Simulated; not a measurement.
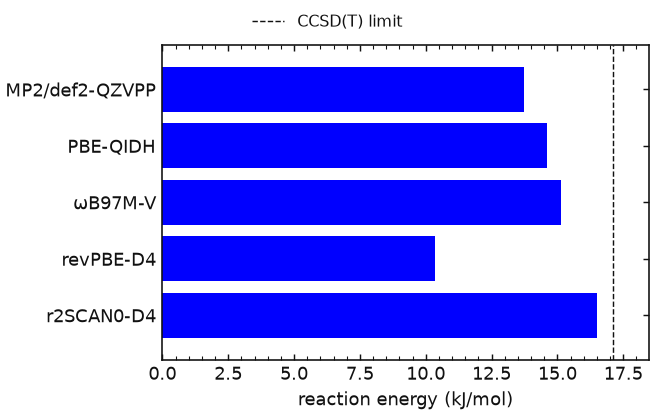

Electronic reaction energy of CH₄FNOZn ([NH2][Zn][O]CF) + H₂O (O) → ZnNH₃O ([NH2][Zn][OH]) + CH₃FO (OCF) (SMILES in brackets) at several levels (functionals in def2-TZVPP unless a basis is named), isolated molecules at PBE0-D4 triple-zeta geometries, minima by their frequencies, no zero-point or thermal terms. The line is frozen-core CCSD(T) at the basis limit (MP2 extrapolated from triple and quadruple zeta, plus CCSD(T) less MP2 in a smaller set). Choice of cores on heavy atoms: Zn/Cu 3s3p. PBE-QIDH holds a correlation term that converges slowly with the basis, so part of the distance to the limit is basis error. No dispersion term is added to PBE-QIDH. The distance of MP2/def2-QZVPP to the limit includes basis error.

Which level comes closest to the line (CCSD(T) limit), and which misses most?

Answer. Closest r2SCAN0-D4 (16.5 kJ/mol), against 17.1 kJ/mol; farthest revPBE-D4 (10.4 kJ/mol).

What do zero-point energy and temperature add?

Answer. Zero-point change 6.4 kJ/mol; at 298.15 K and 1 bar the CCSD(T) limit plus thermal terms gives an enthalpy of reaction of 19.6 and a free energy of 20.9 kJ/mol (harmonic PBE0-D4 modes, ideal gas).

Known limits of this run: no scalar relativity up to krypton; one conformer of each flexible molecule.
